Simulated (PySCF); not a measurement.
## NMR shielding calculation, with input and output: C7H11ClO

System: C7H11ClO.
Method: GIAO PBE0/pcSseg-1 NMR shielding, non-relativistic, IEF-PCM dichloromethane (PySCF 2.14.0).

The geometry comes from this level: PBE0-D3(BJ)/def2-SVP. It belongs to a series of runs on one base structure; here: solvent dichloromethane. Figures and captions count atoms from 1; the log counts them from 0 in places.

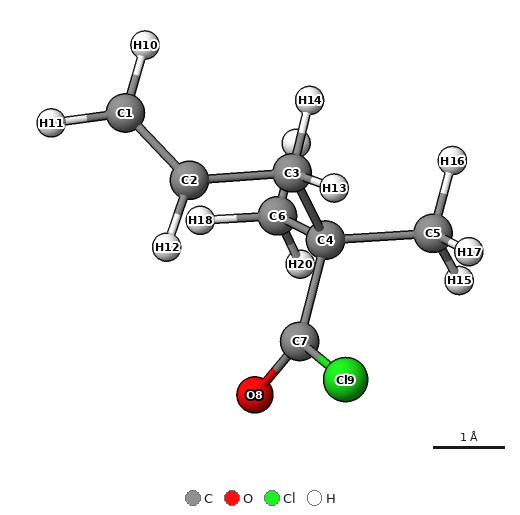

*The structure (ball-and-stick view, seen at a tilt; atoms are numbered from 1 in the order of the input).*

Input:
```
{"job": {"kind": "nmr", "xc": "PBE0", "basis": "pcSseg-1", "solvent": "dichloromethane", "pop": true}, "charge": 0, "multiplicity": 1}
C      2.838344    -0.205337    -0.336666
C      1.730989     0.495213    -0.583459
C      0.595033     0.676843     0.371576
C     -0.725350     0.000398    -0.069538
C     -1.842388     0.380149     0.909896
C     -0.563754    -1.516878    -0.132252
C     -1.114835     0.481595    -1.460560
O     -1.329293    -0.180881    -2.414580
Cl    -1.255576     2.279405    -1.585218
H      2.992962    -0.708666     0.623604
H      3.634354    -0.297040    -1.080073
H      1.621674     0.988004    -1.558448
H      0.399754     1.753147     0.507260
H      0.857276     0.265655     1.359875
H     -2.797978    -0.083842     0.622819
H     -1.578090     0.020000     1.915557
H     -1.983210     1.468781     0.955159
H      0.234438    -1.804841    -0.829962
H     -0.304396    -1.899273     0.866287
H     -1.494761    -1.999873    -0.460133
```

The first line tells a small driver script what to run in PySCF; the rest is the geometry in Å.

Hardware: 1 CPU thread, shared host.

Command:
```bash
OMP_NUM_THREADS=1 python <driver script> task.json out
```

Log:
```
coarse grid: 17136 points
cycle   1  E = -807.9519811639  dE =  1.036e+00  |g| = 8.405e-01  |ddm| = 3.929e+00
cycle   2  E = -807.5628321113  dE =  3.891e-01  |g| = 1.685e+00  |ddm| = 1.678e+00
cycle   3  E = -808.0902253847  dE = -5.274e-01  |g| = 1.917e-01  |ddm| = 1.241e+00
cycle   4  E = -808.0984381496  dE = -8.213e-03  |g| = 5.724e-02  |ddm| = 2.098e-01
cycle   5  E = -808.0990806319  dE = -6.425e-04  |g| = 1.438e-02  |ddm| = 5.544e-02
cycle   6  E = -808.0991277614  dE = -4.713e-05  |g| = 4.101e-03  |ddm| = 1.624e-02
cycle   7  E = -808.0991314235  dE = -3.662e-06  |g| = 1.469e-03  |ddm| = 4.459e-03
final grid: 160504 points
cycle   8  E = -808.1643028591  dE = -4.657e-05  |g| = 1.390e-02  |ddm| = 4.611e-02
cycle   9  E = -808.1642305691  dE =  7.229e-05  |g| = 2.410e-02  |ddm| = 2.768e-02
cycle  10  E = -808.1643412905  dE = -1.107e-04  |g| = 3.273e-03  |ddm| = 1.805e-02
cycle  11  E = -808.1643434900  dE = -2.200e-06  |g| = 3.352e-04  |ddm| = 2.337e-03
cycle  12  E = -808.1643435084  dE = -1.838e-08  |g| = 1.588e-04  |ddm| = 4.167e-04
cycle  13  E = -808.1643435141  dE = -5.732e-09  |g| = 4.766e-05  |ddm| = 1.493e-04
cycle  14  E = -808.1643435146  dE = -5.041e-10  |g| = 1.510e-05  |ddm| = 4.636e-05
```

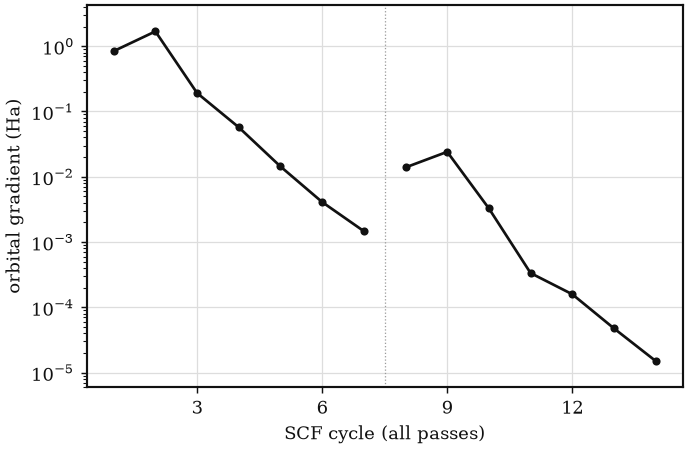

*Convergence of the self-consistent field: orbital gradient against the SCF cycle. The dotted line marks the change from a coarse to the final integration grid.*

The first 7 cycles use a coarse grid, the final grid takes over at cycle 8, and the field converges after 14 cycles in all.

```
converged SCF energy = -808.1643435146

GIAO shielding tensors (ppm)
atom      isotropic    diamagn.    paramagn.     s11        s22        s33       span
  0 C       56.671     254.092    -197.420    -60.020     75.441    154.593    214.613
  1 C       40.330     256.974    -216.644    -83.379     44.850    159.519    242.897
  2 C      135.524     248.075    -112.552    121.773    130.227    154.571     32.798
  3 C      129.580     250.132    -120.552    107.513    122.212    159.015     51.502
  4 C      155.874     245.619     -89.745    135.345    148.129    184.147     48.801
  5 C      160.679     247.904     -87.225    146.794    155.551    179.693     32.899
  6 C       -7.896     254.597    -262.493   -119.178     27.089     68.401    187.579
  7 O     -237.975     399.022    -636.997   -587.769   -355.162    229.007    816.776
  8 Cl     536.798    1147.504    -610.707    133.244    507.174    969.975    836.731
  9 H       25.698      30.857      -5.160     21.658     24.985     30.449      8.792
 10 H       25.684      27.988      -2.304     22.382     24.612     30.058      7.675
 11 H       25.291      30.954      -5.663     21.698     24.001     30.173      8.475
 12 H       28.314      31.193      -2.879     25.507     28.216     31.218      5.711
 13 H       29.342      33.030      -3.688     25.922     28.473     33.631      7.708
 14 H       29.977      29.361       0.617     26.155     27.245     36.532     10.378
 15 H       30.021      29.815       0.205     26.207     27.736     36.118      9.911
 16 H       29.548      29.580      -0.032     24.982     29.393     34.270      9.288
 17 H       29.778      31.808      -2.030     25.520     29.047     34.767      9.247
 18 H       30.590      31.489      -0.900     26.934     27.994     36.842      9.908
 19 H       30.054      31.203      -1.149     26.368     27.555     36.238      9.870
```

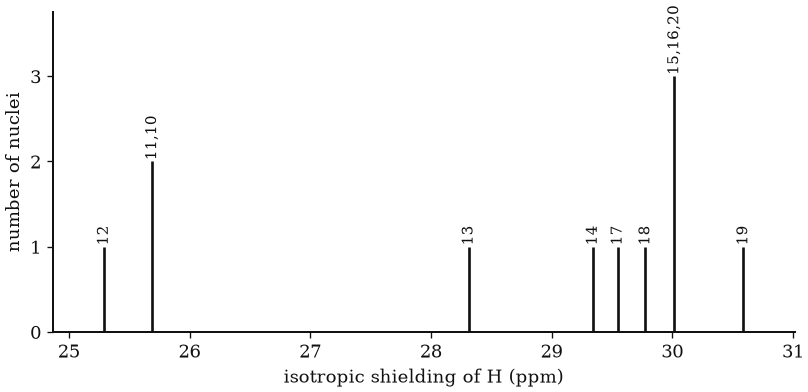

*Isotropic shieldings of the hydrogen nuclei in this fixed geometry, labelled by atom number; shielding grows to the right, so chemical shift grows to the left.*

The least shielded is H12 (25.3 ppm), the most shielded H19 (30.6 ppm).

Results in brief:

- outcome: converged
- total energy: −808.164344 hartree
- HOMO: −7.59 eV
- LUMO: −1.04 eV
- dipole moment: 3.76 D
- isotropic shielding, C: −7.9 to 160.7 ppm
- isotropic shielding, O: −238.0 ppm
- isotropic shielding, Cl: 536.8 ppm
- isotropic shielding, H: 25.3 to 30.6 ppm
- wall time: 64 s
- peak memory: 1.2 GiB

Hardware used: one thread of Intel Xeon Platinum 8259CL. The machine was shared with other jobs.
